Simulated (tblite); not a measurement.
# Run report: GeH₂O, geometry relaxation

GeH₂O, multiplicity 3, computed with GFN2-xTB geometry optimisation, gas phase (tblite 0.8.0).

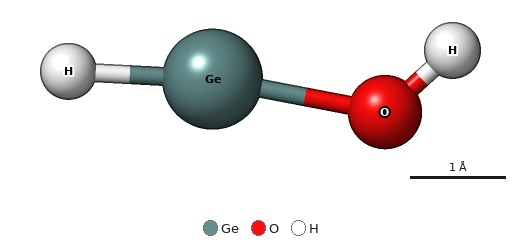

*The input geometry (ball-and-stick view, seen on its broad side). Sticks mark near contacts.*

Bond lengths as drawn: Ge–H 1.52 Å, Ge–O 1.85 Å and H–O 0.96 Å.

## Input
```
{"job": {"kind": "relax", "xc": "GFN2-xTB", "basis": "xTB"}, "charge": 0, "multiplicity": 3}
Ge    -1.411079    -1.153704     0.485285
O     -0.030068    -0.400305     1.456788
H     -2.384951    -1.876133    -0.429827
H     -0.063807    -0.102095     2.373529
```

The first line tells a small driver script what to run in tblite; the rest is the geometry in Å.

Hardware: 1 CPU thread, shared host.

Run as:
```bash
OMP_NUM_THREADS=1 python <driver script> task.json out
```

## Output
```
step      E/eV     max force
  0    -187.15238    2.697
  1    -187.29164    2.073
  2    -187.56338    1.035
  3    -187.69294    0.470
  4    -187.73221    0.342
  5    -187.73909    0.295
  6    -187.74272    0.217
  7    -187.74541    0.145
  8    -187.74814    0.173
  9    -187.74991    0.144
 10    -187.75093    0.135
 11    -187.75181    0.114
 12    -187.75269    0.107
 13    -187.75350    0.129
 14    -187.75471    0.163
 15    -187.75745    0.206
 16    -187.76240    0.208
 17    -187.76886    0.236
 18    -187.79592    0.331
 19    -187.82920    0.402
 20    -187.87059    0.615
 21    -187.91585    0.837
 22    -187.96501    0.982
 23    -187.97625    0.835
 24    -188.01216    0.323
 25    -188.02533    0.594
 26    -188.03370    0.198
 27    -188.03538    0.097
 28    -188.03617    0.097
 29    -188.03680    0.121
 30    -188.03828    0.143
 31    -188.04197    0.155
 32    -188.04549    0.568
 33    -188.05106    0.189
 34    -188.05660    0.133
 35    -188.05771    0.169
 36    -188.05809    0.075
 37    -188.05843    0.045
 38    -188.05846    0.012
 39    -188.05847    0.001
```

## Trajectory as extended XYZ (Å, eV, eV/Å), 40 frames, from step=0 to step=39
```
4
Properties=species:S:1:pos:R:3:forces:R:3 step=0 energy=-187.15238
Ge   -1.4111   -1.1537    0.4853    0.9490   1.1400   0.7710
O    -0.0301   -0.4003    1.4568    0.6860   0.4270   0.9000
H    -2.3850   -1.8761   -0.4298   -1.7250  -1.4560  -1.4760
H    -0.0638   -0.1021    2.3735    0.0910  -0.1110  -0.1950
4
Properties=species:S:1:pos:R:3:forces:R:3 step=1 energy=-187.29164
Ge   -1.3975   -1.1374    0.4963    0.6240   0.8700   0.4560
O    -0.0203   -0.3942    1.4696    0.6520   0.1620   0.1340
H    -2.4096   -1.8969   -0.4509   -1.3270  -1.1500  -1.1030
H    -0.0625   -0.1037    2.3707    0.0500   0.1180   0.5140
4
Properties=species:S:1:pos:R:3:forces:R:3 step=2 energy=-187.56338
Ge   -1.3582   -1.0845    0.5259    0.1310   0.4060  -0.0530
O     0.0176   -0.3821    1.4855    0.4620   0.1730   0.2910
H    -2.4902   -1.9663   -0.5183   -0.6690  -0.6190  -0.4910
H    -0.0592   -0.0993    2.3927    0.0760   0.0400   0.2530
4
Properties=species:S:1:pos:R:3:forces:R:3 step=3 energy=-187.69294
Ge   -1.3254   -1.0345    0.5464   -0.0570   0.1510  -0.2500
O     0.0577   -0.3680    1.5065    0.2630   0.1140   0.2260
H    -2.5676   -2.0341   -0.5813   -0.3100  -0.3030  -0.1810
H    -0.0546   -0.0956    2.4141    0.1050   0.0390   0.2050
4
Properties=species:S:1:pos:R:3:forces:R:3 step=4 energy=-187.73221
Ge   -1.3030   -0.9965    0.5567   -0.1230   0.0120  -0.3190
O     0.0903   -0.3561    1.5255    0.0890   0.0660   0.1770
H    -2.6280   -2.0875   -0.6292   -0.0990  -0.1120  -0.0110
H    -0.0493   -0.0922    2.4328    0.1320   0.0350   0.1530
4
Properties=species:S:1:pos:R:3:forces:R:3 step=5 energy=-187.73909
Ge   -1.2965   -0.9825    0.5556   -0.0880  -0.0020  -0.2810
O     0.1032   -0.3508    1.5352   -0.0030   0.0180   0.0910
H    -2.6515   -2.1085   -0.6468   -0.0350  -0.0560   0.0340
H    -0.0451   -0.0904    2.4418    0.1260   0.0400   0.1570
4
Properties=species:S:1:pos:R:3:forces:R:3 step=6 energy=-187.74272
Ge   -1.2937   -0.9735    0.5498   -0.0320   0.0100  -0.2140
O     0.1110   -0.3471    1.5431   -0.0850  -0.0180   0.0360
H    -2.6671   -2.1230   -0.6574    0.0040  -0.0220   0.0560
H    -0.0401   -0.0886    2.4503    0.1130   0.0300   0.1220
4
Properties=species:S:1:pos:R:3:forces:R:3 step=7 energy=-187.74541
Ge   -1.2938   -0.9690    0.5404    0.0230   0.0370  -0.1330
O     0.1130   -0.3454    1.5489   -0.1380  -0.0450  -0.0020
H    -2.6748   -2.1308   -0.6611    0.0240  -0.0070   0.0620
H    -0.0343   -0.0870    2.4576    0.0910   0.0150   0.0740
4
Properties=species:S:1:pos:R:3:forces:R:3 step=8 energy=-187.74814
Ge   -1.2960   -0.9674    0.5260    0.0720   0.0770  -0.0360
O     0.1089   -0.3456    1.5536   -0.1590  -0.0650  -0.0230
H    -2.6761   -2.1338   -0.6585    0.0330  -0.0060   0.0530
H    -0.0267   -0.0854    2.4647    0.0540  -0.0060   0.0060
4
Properties=species:S:1:pos:R:3:forces:R:3 step=9 energy=-187.74991
Ge   -1.2985   -0.9684    0.5141    0.0810   0.1070   0.0240
O     0.1002   -0.3481    1.5548   -0.1270  -0.0660  -0.0180
H    -2.6707   -2.1310   -0.6512    0.0280  -0.0190   0.0360
H    -0.0209   -0.0848    2.4681    0.0190  -0.0220  -0.0420
4
Properties=species:S:1:pos:R:3:forces:R:3 step=10 energy=-187.75093
Ge   -1.2993   -0.9683    0.5076    0.0550   0.1170   0.0380
O     0.0920   -0.3511    1.5544   -0.0700  -0.0590  -0.0070
H    -2.6649   -2.1279   -0.6447    0.0200  -0.0320   0.0210
H    -0.0176   -0.0849    2.4684   -0.0050  -0.0260  -0.0530
4
Properties=species:S:1:pos:R:3:forces:R:3 step=11 energy=-187.75181
Ge   -1.2982   -0.9648    0.5040    0.0080   0.1110   0.0250
O     0.0851   -0.3545    1.5541   -0.0040  -0.0480   0.0030
H    -2.6615   -2.1274   -0.6404    0.0180  -0.0400   0.0140
H    -0.0153   -0.0855    2.4681   -0.0220  -0.0230  -0.0420
4
Properties=species:S:1:pos:R:3:forces:R:3 step=12 energy=-187.75269
Ge   -1.2954   -0.9564    0.5012   -0.0530   0.0920  -0.0060
O     0.0796   -0.3584    1.5549    0.0660  -0.0390   0.0100
H    -2.6614   -2.1312   -0.6387    0.0240  -0.0380   0.0150
H    -0.0128   -0.0863    2.4684   -0.0370  -0.0150  -0.0190
4
Properties=species:S:1:pos:R:3:forces:R:3 step=13 energy=-187.75350
Ge   -1.2927   -0.9446    0.4983   -0.1010   0.0720  -0.0350
O     0.0771   -0.3623    1.5569    0.1110  -0.0360   0.0100
H    -2.6638   -2.1382   -0.6390    0.0380  -0.0280   0.0240
H    -0.0105   -0.0871    2.4695   -0.0470  -0.0080   0.0010
4
Properties=species:S:1:pos:R:3:forces:R:3 step=14 energy=-187.75471
Ge   -1.2908   -0.9259    0.4926   -0.1410   0.0520  -0.0610
O     0.0754   -0.3687    1.5605    0.1450  -0.0370   0.0040
H    -2.6669   -2.1493   -0.6390    0.0560  -0.0120   0.0400
H    -0.0076   -0.0884    2.4716   -0.0590  -0.0030   0.0170
4
Properties=species:S:1:pos:R:3:forces:R:3 step=15 energy=-187.75745
Ge   -1.2910   -0.8841    0.4776   -0.1810   0.0230  -0.0950
O     0.0723   -0.3850    1.5677    0.1770  -0.0440  -0.0060
H    -2.6684   -2.1715   -0.6346    0.0870   0.0210   0.0720
H    -0.0028   -0.0917    2.4751   -0.0830   0.0000   0.0300
4
Properties=species:S:1:pos:R:3:forces:R:3 step=16 energy=-187.76240
Ge   -1.2983   -0.7905    0.4402   -0.1690  -0.0340  -0.1040
O     0.0630   -0.4269    1.5811    0.1620  -0.0430  -0.0300
H    -2.6595   -2.2141   -0.6147    0.1320   0.0970   0.1290
H     0.0049   -0.1007    2.4791   -0.1250  -0.0200   0.0050
4
Properties=species:S:1:pos:R:3:forces:R:3 step=17 energy=-187.76886
Ge   -1.3090   -0.7482    0.4231   -0.1360  -0.0570  -0.0980
O     0.0562   -0.4526    1.5824    0.1320  -0.0330  -0.0540
H    -2.6396   -2.2239   -0.5934    0.1380   0.1230   0.1480
H     0.0025   -0.1076    2.4736   -0.1350  -0.0330   0.0050
4
Properties=species:S:1:pos:R:3:forces:R:3 step=18 energy=-187.79592
Ge   -1.3585   -0.6174    0.3688    0.0480  -0.1600   0.0080
O     0.0281   -0.5475    1.5747   -0.0720   0.0810  -0.0890
H    -2.5409   -2.2319   -0.4982    0.1590   0.2160   0.1940
H    -0.0186   -0.1353    2.4405   -0.1350  -0.1370  -0.1120
4
Properties=species:S:1:pos:R:3:forces:R:3 step=19 energy=-187.82920
Ge   -1.4123   -0.5424    0.3399    0.1960  -0.2740   0.1040
O     0.0046   -0.6243    1.5531   -0.2940   0.2090  -0.1150
H    -2.4293   -2.2038   -0.4019    0.1790   0.2890   0.2140
H    -0.0529   -0.1616    2.3947   -0.0810  -0.2250  -0.2020
4
Properties=species:S:1:pos:R:3:forces:R:3 step=20 energy=-187.87059
Ge   -1.4649   -0.5059    0.3260    0.3180  -0.3680   0.1700
O    -0.0154   -0.6846    1.5256   -0.5050   0.3280  -0.1250
H    -2.3187   -2.1570   -0.3120    0.1830   0.3330   0.2120
H    -0.0909   -0.1848    2.3462    0.0040  -0.2930  -0.2570
4
Properties=species:S:1:pos:R:3:forces:R:3 step=21 energy=-187.91585
Ge   -1.5160   -0.4965    0.3206    0.4380  -0.4190   0.2200
O    -0.0343   -0.7326    1.4949   -0.7020   0.4360  -0.1290
H    -2.2102   -2.0979   -0.2270    0.1600   0.3280   0.1860
H    -0.1294   -0.2053    2.2973    0.1050  -0.3440  -0.2770
4
Properties=species:S:1:pos:R:3:forces:R:3 step=22 energy=-187.96501
Ge   -1.5641   -0.5180    0.3235    0.5610  -0.2920   0.2650
O    -0.0536   -0.7660    1.4611   -0.8460   0.4730  -0.1560
H    -2.1051   -2.0256   -0.1481    0.0830   0.1630   0.1160
H    -0.1670   -0.2226    2.2493    0.2020  -0.3450  -0.2250
4
Properties=species:S:1:pos:R:3:forces:R:3 step=23 energy=-187.97625
Ge   -1.5815   -0.5733    0.3341    0.5600   0.5390   0.3050
O    -0.0801   -0.7649    1.4347   -0.6240   0.2230  -0.2090
H    -2.0459   -1.9642   -0.1059   -0.1100  -0.5710  -0.0740
H    -0.1824   -0.2298    2.2228    0.1740  -0.1910  -0.0220
4
Properties=species:S:1:pos:R:3:forces:R:3 step=24 energy=-188.01216
Ge   -1.5446   -0.5539    0.3285    0.1440   0.0640  -0.0100
O    -0.0945   -0.7490    1.4497   -0.2810   0.1220  -0.1040
H    -2.0972   -2.0050   -0.1404    0.0720  -0.0270   0.1200
H    -0.1537   -0.2243    2.2479    0.0640  -0.1590  -0.0060
4
Properties=species:S:1:pos:R:3:forces:R:3 step=25 energy=-188.02533
Ge   -1.5534   -0.4943    0.2848    0.1590  -0.1600   0.0400
O    -0.1585   -0.7946    1.4414   -0.1890   0.4850   0.2860
H    -2.0356   -2.0012   -0.0750    0.0060   0.0870   0.0600
H    -0.1424   -0.2421    2.2346    0.0230  -0.4120  -0.3860
4
Properties=species:S:1:pos:R:3:forces:R:3 step=26 energy=-188.03370
Ge   -1.5448   -0.5067    0.2873   -0.0140  -0.0230  -0.0920
O    -0.1712   -0.7831    1.4403    0.0160   0.1730   0.0960
H    -2.0360   -1.9962   -0.0744    0.0060   0.0230   0.0670
H    -0.1379   -0.2463    2.2326   -0.0090  -0.1730  -0.0700
4
Properties=species:S:1:pos:R:3:forces:R:3 step=27 energy=-188.03538
Ge   -1.5458   -0.5034    0.2779    0.0000   0.0030  -0.0670
O    -0.1825   -0.7836    1.4406    0.0290   0.0570  -0.0620
H    -2.0269   -1.9933   -0.0633   -0.0090  -0.0040   0.0530
H    -0.1348   -0.2519    2.2305   -0.0200  -0.0560   0.0770
4
Properties=species:S:1:pos:R:3:forces:R:3 step=28 energy=-188.03617
Ge   -1.5454   -0.5009    0.2673    0.0160   0.0180  -0.0390
O    -0.1920   -0.7828    1.4408    0.0450   0.0390  -0.0760
H    -2.0223   -1.9927   -0.0550   -0.0180  -0.0170   0.0450
H    -0.1302   -0.2558    2.2327   -0.0430  -0.0400   0.0700
4
Properties=species:S:1:pos:R:3:forces:R:3 step=29 energy=-188.03680
Ge   -1.5447   -0.4998    0.2600    0.0390   0.0230  -0.0080
O    -0.1952   -0.7798    1.4405    0.0390   0.0180  -0.1130
H    -2.0217   -1.9934   -0.0504   -0.0200  -0.0210   0.0420
H    -0.1283   -0.2592    2.2357   -0.0570  -0.0200   0.0790
4
Properties=species:S:1:pos:R:3:forces:R:3 step=30 energy=-188.03828
Ge   -1.5424   -0.4981    0.2477    0.0650   0.0290   0.0330
O    -0.1973   -0.7714    1.4368    0.0380   0.0010  -0.1380
H    -2.0222   -1.9951   -0.0415   -0.0220  -0.0240   0.0390
H    -0.1280   -0.2677    2.2427   -0.0820  -0.0070   0.0660
4
Properties=species:S:1:pos:R:3:forces:R:3 step=31 energy=-188.04197
Ge   -1.5367   -0.4955    0.2261    0.1090   0.0340   0.1050
O    -0.1918   -0.7477    1.4228    0.0340   0.0080  -0.1270
H    -2.0255   -1.9990   -0.0219   -0.0220  -0.0250   0.0320
H    -0.1359   -0.2900    2.2588   -0.1210  -0.0170  -0.0100
4
Properties=species:S:1:pos:R:3:forces:R:3 step=32 energy=-188.04549
Ge   -1.5256   -0.4933    0.1969    0.1670   0.0290   0.2050
O    -0.1637   -0.6949    1.3876   -0.0130   0.1710   0.3050
H    -2.0349   -2.0059    0.0139   -0.0160  -0.0240   0.0120
H    -0.1656   -0.3382    2.2874   -0.1380  -0.1770  -0.5220
4
Properties=species:S:1:pos:R:3:forces:R:3 step=33 energy=-188.05106
Ge   -1.5293   -0.4931    0.2156    0.1310   0.0220   0.1340
O    -0.1605   -0.7067    1.3924   -0.0150   0.0580  -0.0200
H    -2.0311   -2.0028    0.0045   -0.0180  -0.0240   0.0170
H    -0.1690   -0.3296    2.2733   -0.0970  -0.0560  -0.1310
4
Properties=species:S:1:pos:R:3:forces:R:3 step=34 energy=-188.05660
Ge   -1.5252   -0.4921    0.2291    0.0690   0.0080   0.0410
O    -0.1339   -0.6858    1.3729   -0.0440   0.0770   0.0640
H    -2.0323   -2.0026    0.0145   -0.0140  -0.0190   0.0100
H    -0.1985   -0.3518    2.2693   -0.0100  -0.0670  -0.1150
4
Properties=species:S:1:pos:R:3:forces:R:3 step=35 energy=-188.05771
Ge   -1.5195   -0.4885    0.2302   -0.0090  -0.0080  -0.0280
O    -0.1275   -0.6721    1.3620   -0.0030   0.0730   0.1520
H    -2.0314   -2.0036    0.0254   -0.0090  -0.0010   0.0040
H    -0.2115   -0.3681    2.2682    0.0210  -0.0650  -0.1280
4
Properties=species:S:1:pos:R:3:forces:R:3 step=36 energy=-188.05809
Ge   -1.5175   -0.4877    0.2286   -0.0230  -0.0120  -0.0330
O    -0.1276   -0.6679    1.3615    0.0190   0.0330   0.0640
H    -2.0323   -2.0046    0.0277   -0.0050   0.0070   0.0040
H    -0.2126   -0.3721    2.2680    0.0090  -0.0280  -0.0340
4
Properties=species:S:1:pos:R:3:forces:R:3 step=37 energy=-188.05843
Ge   -1.5138   -0.4887    0.2233   -0.0060  -0.0110  -0.0060
O    -0.1206   -0.6529    1.3580   -0.0060   0.0140   0.0420
H    -2.0373   -2.0071    0.0330    0.0040   0.0110   0.0020
H    -0.2183   -0.3835    2.2715    0.0080  -0.0130  -0.0380
4
Properties=species:S:1:pos:R:3:forces:R:3 step=38 energy=-188.05846
Ge   -1.5142   -0.4894    0.2226    0.0000  -0.0030   0.0000
O    -0.1220   -0.6537    1.3590    0.0020  -0.0030  -0.0110
H    -2.0366   -2.0064    0.0331    0.0010   0.0030   0.0010
H    -0.2171   -0.3828    2.2711   -0.0020   0.0020   0.0100
4
Properties=species:S:1:pos:R:3:forces:R:3 step=39 energy=-188.05847
Ge   -1.5142   -0.4894    0.2224   -0.0010  -0.0010   0.0000
O    -0.1218   -0.6531    1.3584    0.0010   0.0000  -0.0010
H    -2.0362   -2.0062    0.0339    0.0010   0.0010   0.0000
H    -0.2177   -0.3835    2.2711   -0.0010   0.0000   0.0010
```

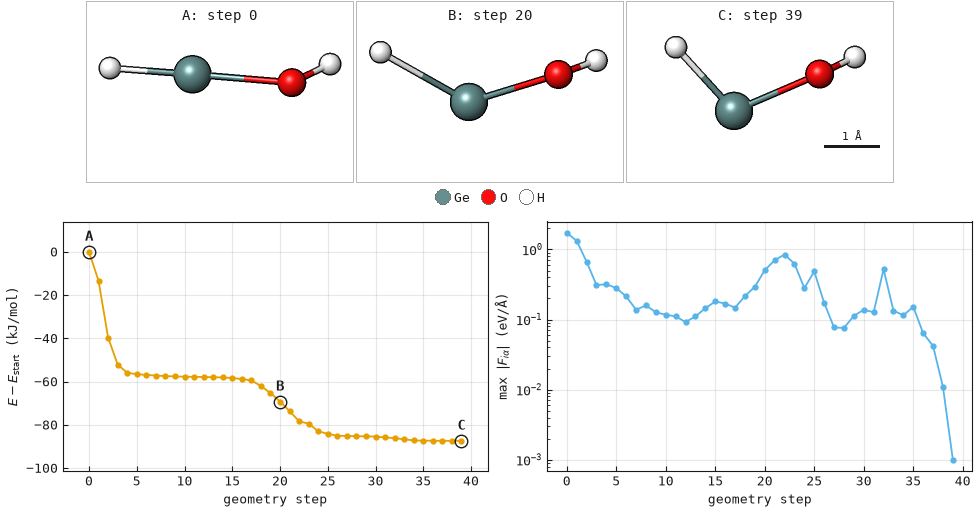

*Frames of the relaxation (ball-and-stick view, seen at a tilt) above the curves, on which the letters mark them (steps are counted from 0).*

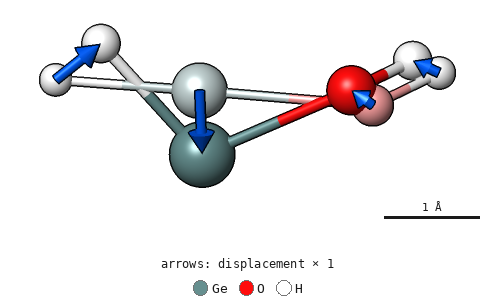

*Start (faint) and end (solid) with the displacements as blue arrows, at true length (ball-and-stick view, seen at a tilt). The two geometries are laid on each other by the best rigid fit.*

After 39 geometry steps the energy has fallen by 87.4 kJ/mol. Largest force component: 1.7 eV/Å at the start, 0.001 eV/Å at the end. The atom that moves furthest after the best rigid fit is Ge1 (0.71 Å). By element the largest moves are Ge 0.71 Å, H 0.62 Å, O 0.29 Å. Among the contacts that change: Ge1–H3 1.519 → 1.615 Å, Ge1–O2 1.849 → 1.804 Å, O2–H4 0.965 → 0.957 Å. Among the angles that change: O2–Ge1–H3 171.5° → 103.7°, Ge1–O2–H4 126.8° → 119.9°. (Atoms are counted from 1 in the order of the input.)

## Key numbers

```tsv
quantity	value
outcome	converged
total energy	−188.0585 eV
peak memory	0.18 GiB
```

The GFN2-xTB geometry optimisation behind this (4 atoms in its input) took 0.38 s on one thread of AMD EPYC 7R43. The machine was shared with other jobs, which can slow a run.
